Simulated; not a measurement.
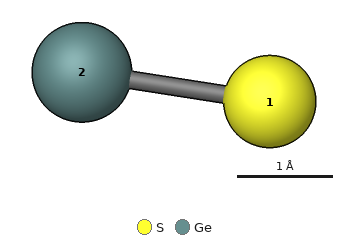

**Figure 1.** The structure as given in the input (ball-and-stick view, seen at an oblique angle; atoms are numbered from 1 in the order of the input). Sticks mark near contacts.

# Single-point calculation of GeS (charge −1)

System: GeS (germanium sulfide (GeS)), charge −1, multiplicity 2.
Method: HF/STO-3G, UHF.

The geometry is that of the parent species in another charge or spin state.

## The input
```yaml
crystal:
  periodic: [false, false, false]
  atoms:
    - {symbol: S, position_ang: [0.000000, 0.000000, 0.000000]}
    - {symbol: Ge, position_ang: [0.000000, 0.000000, 2.012086]}
basis:
  gaussian: {orbitals: STO-3G}
total_charge: -1
magnetization: {spin_polarized: true, initial_magnetization: 1}
hamiltonian: {xc: hf}
accuracy: high
```

Machine: 1 thread of Arm Neoverse V1, 24 GiB of memory available, shared host.

Command:
```bash
dft run in.yaml --threads 1 --pin off --max-ram 2610MiB --events-out events.jsonl --progress --plain --runs-dir runs
```

## The program's output
```
Functional definition: HF
  name "HF"
  exchange = exact_x
  correlation = 0
374 factors; integrals over basis functions are off by at most 1.1e-8 eV
mean field evaluation 1: about -66523.8246 eV, gradient 3.1e0 eV
mean field evaluation 2: about -66523.8541 eV, gradient 3.1e0 eV
mean field evaluation 4: about -66524.0179 eV, gradient 6.5e-1 eV
mean field evaluation 8: about -66524.0618 eV, gradient 2.8e-1 eV
mean field evaluation 16: about -66524.1303 eV, gradient 1.2e-4 eV
mean field evaluation 32: about -66520.0224 eV, gradient 6.2e0 eV
mean field evaluation 64: about -66524.1305 eV, gradient 2.4e-4 eV
mean field evaluation 96: about -66524.0420 eV, gradient 4.2e-1 eV
mean field -66524.13025084 eV, -2444.7166950435 hartree, gradient 9.2e-9 eV, S^2 1.042122; 3 other end points of the search recorded, 0 dependent functions left out
reference -66524.13025084 eV, -2444.7166950435 hartree; 25, 24 occupied and 2, 3 virtual orbitals, 374 factors
Total energy: -66524.13025084 eV, -2444.7166950435 hartree
```

## Results in brief

| quantity | value |
| --- | --- |
| outcome | converged |
| total energy | −2444.716695 hartree |
| basis functions | 27 |
| ⟨S²⟩ | 1.042 |
| SCF solution under orbital rotations | stable |
| peak memory | 0.08 GiB |

## Notes

⟨S²⟩ is 1.04 against 0.75 for a pure state: the solution is spin-contaminated.

Run time: the run behind this (2 atoms in its input) took 0.5 s of wall time on one thread of Arm Neoverse V1. The machine was shared, and the program was a development build.
